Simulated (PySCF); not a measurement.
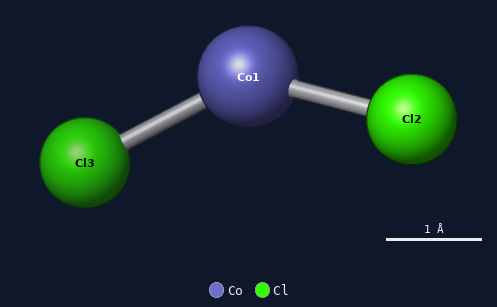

Fig. 1: The input geometry (ball-and-stick view, seen at a tilt; atoms are numbered from 1 in the order of the input). Sticks mark near contacts.

Geometry relaxation, with input and output: CoCl$_{2}$ (charge +1)

CoCl$_{2}$, charge +1, multiplicity 5, computed with BP86-D3(BJ)/def2-SVP geometry optimisation, gas phase (PySCF 2.14.0).

Input:
```
{"job": {"xc": "BP86", "basis": "def2-SVP", "d3": "d3bj", "grid": 1, "kind": "geom"}, "charge": 1, "multiplicity": 5}
Co     0.446901    -0.216786    -0.010972
Cl    -0.229389     0.092163     1.823654
Cl    -0.171555     0.114464    -1.862885
```

The first line tells a small driver script what to run in PySCF; the rest is the geometry in Å.

Launched with:
```bash
OMP_NUM_THREADS=1 python <driver script> task.json out
```

The program's output:
```
step   0  E = -2302.72960113  max force = 0.035564
step   1  E = -2302.73469147  max force = 0.010486
step   2  E = -2302.73569290  max force = 0.002781
step   3  E = -2302.73578466  max force = 0.000873
step   4  E = -2302.73577826  max force = 0.001611
step   5  E = -2302.73578147  max force = 0.000862
step   6  E = -2302.73578128  max force = 0.000584
step   7  E = -2302.73577459  max force = 0.000783
step   8  E = -2302.73577539  max force = 0.000672
step   9  E = -2302.73577593  max force = 0.000581
step  10  E = -2302.73577626  max force = 0.000571
step  11  E = -2302.73577646  max force = 0.000563
optimisation converged
```

Trajectory as extended XYZ (Å, eV, eV/Å), 12 frames, from step=0 to step=11:
```
3
Properties=species:S:1:pos:R:3:forces:R:3 step=0 energy=-62660.46408
Co    0.4469   -0.2168   -0.0110    1.2698  -0.6504  -0.0043
Cl   -0.2294    0.0922    1.8236   -0.6713   0.3074   1.8288
Cl   -0.1716    0.1145   -1.8629   -0.5986   0.3430  -1.8245
3
Properties=species:S:1:pos:R:3:forces:R:3 step=1 energy=-62660.60259
Co    0.4909   -0.2407   -0.0109   -0.4783   0.2124  -0.0058
Cl   -0.2564    0.0972    1.9398    0.2406  -0.1132  -0.5334
Cl   -0.1888    0.1332   -1.9792    0.2376  -0.0992   0.5392
3
Properties=species:S:1:pos:R:3:forces:R:3 step=2 energy=-62660.62984
Co    0.4637   -0.2360   -0.0110   -0.1430   0.0476   0.0003
Cl   -0.2492    0.0843    1.9216    0.0668  -0.0380  -0.1195
Cl   -0.1682    0.1416   -1.9607    0.0762  -0.0096   0.1193
3
Properties=species:S:1:pos:R:3:forces:R:3 step=3 energy=-62660.63234
Co    0.4407   -0.2368   -0.0116   -0.0079  -0.0187  -0.0066
Cl   -0.2493    0.0615    1.9205   -0.0062  -0.0127   0.0449
Cl   -0.1447    0.1653   -1.9590    0.0141   0.0314  -0.0382
3
Properties=species:S:1:pos:R:3:forces:R:3 step=4 energy=-62660.63216
Co    0.4194   -0.2402   -0.0135    0.0423  -0.0355  -0.0054
Cl   -0.2568    0.0229    1.9253   -0.0293  -0.0109   0.0829
Cl   -0.1153    0.2075   -1.9619   -0.0130   0.0464  -0.0775
3
Properties=species:S:1:pos:R:3:forces:R:3 step=5 energy=-62660.63225
Co    0.4125   -0.2381   -0.0153    0.0315  -0.0207  -0.0028
Cl   -0.2621   -0.0063    1.9302   -0.0191  -0.0205   0.0443
Cl   -0.1030    0.2346   -1.9650   -0.0124   0.0413  -0.0416
3
Properties=species:S:1:pos:R:3:forces:R:3 step=6 energy=-62660.63225
Co    0.4113   -0.2370   -0.0175    0.0072  -0.0016  -0.0054
Cl   -0.2639   -0.0300    1.9334   -0.0032  -0.0284  -0.0061
Cl   -0.1001    0.2572   -1.9661   -0.0041   0.0300   0.0115
3
Properties=species:S:1:pos:R:3:forces:R:3 step=7 energy=-62660.63206
Co    0.4108   -0.2366   -0.0199   -0.0045   0.0088  -0.0020
Cl   -0.2653   -0.0531    1.9346    0.0068  -0.0312  -0.0382
Cl   -0.0981    0.2799   -1.9648   -0.0023   0.0224   0.0403
3
Properties=species:S:1:pos:R:3:forces:R:3 step=8 energy=-62660.63209
Co    0.4113   -0.2369   -0.0198   -0.0011   0.0066  -0.0030
Cl   -0.2656   -0.0528    1.9338    0.0046  -0.0305  -0.0316
Cl   -0.0984    0.2799   -1.9640   -0.0035   0.0239   0.0345
3
Properties=species:S:1:pos:R:3:forces:R:3 step=9 energy=-62660.63210
Co    0.4119   -0.2373   -0.0198    0.0024   0.0044  -0.0038
Cl   -0.2659   -0.0526    1.9330    0.0024  -0.0299  -0.0249
Cl   -0.0987    0.2800   -1.9633   -0.0048   0.0255   0.0287
3
Properties=species:S:1:pos:R:3:forces:R:3 step=10 energy=-62660.63211
Co    0.4125   -0.2376   -0.0198    0.0052   0.0025  -0.0039
Cl   -0.2661   -0.0524    1.9323    0.0007  -0.0294  -0.0196
Cl   -0.0990    0.2801   -1.9625   -0.0059   0.0268   0.0236
3
Properties=species:S:1:pos:R:3:forces:R:3 step=11 energy=-62660.63212
Co    0.4131   -0.2380   -0.0198    0.0073   0.0011  -0.0036
Cl   -0.2664   -0.0521    1.9316   -0.0006  -0.0290  -0.0156
Cl   -0.0994    0.2803   -1.9618   -0.0067   0.0279   0.0192
```

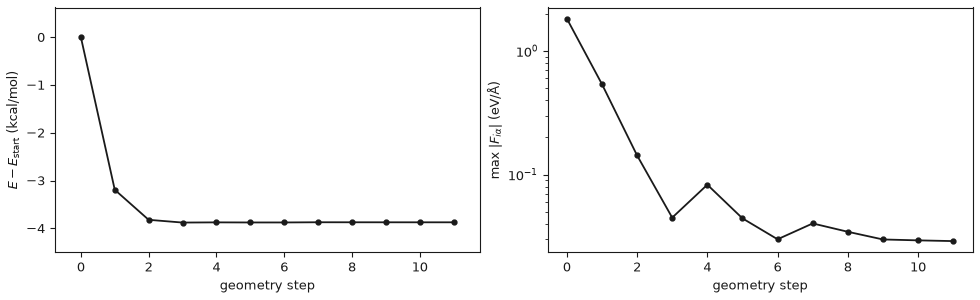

Fig. 2: Progress of the relaxation, step by step (steps are counted from 0).

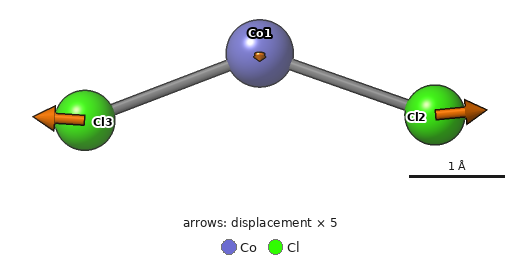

Fig. 3: The starting structure with the displacements as orange arrows, magnified 5 times (ball-and-stick view, seen at a tilt). The two geometries are laid on each other by the best rigid fit. Over 11 geometry steps the energy falls by 3.88 kcal/mol. The largest force component goes from 1.8 to 0.029 eV/Å. The largest moves after the best rigid fit, 0.11 Å, are those of Cl2 and Cl3. Largest moves by element: Cl 0.11 Å, Co 0.02 Å. Among the contacts that change: Co1–Cl2 1.980 → 2.075 Å. Among the angles that change: Cl2–Co1–Cl3 137.2° → 141.0°. (Atoms are counted from 1 in the order of the input.)

Key numbers:

```csv
quantity,value
outcome,converged
total energy,−2302.735776 hartree
⟨S²⟩,6.004
point group,C2v
hardware,"1 CPU thread, shared host"
wall time,60 s
peak memory,0.37 GiB
```

Hardware: one thread of Arm Neoverse V1. The machine was shared with other jobs.
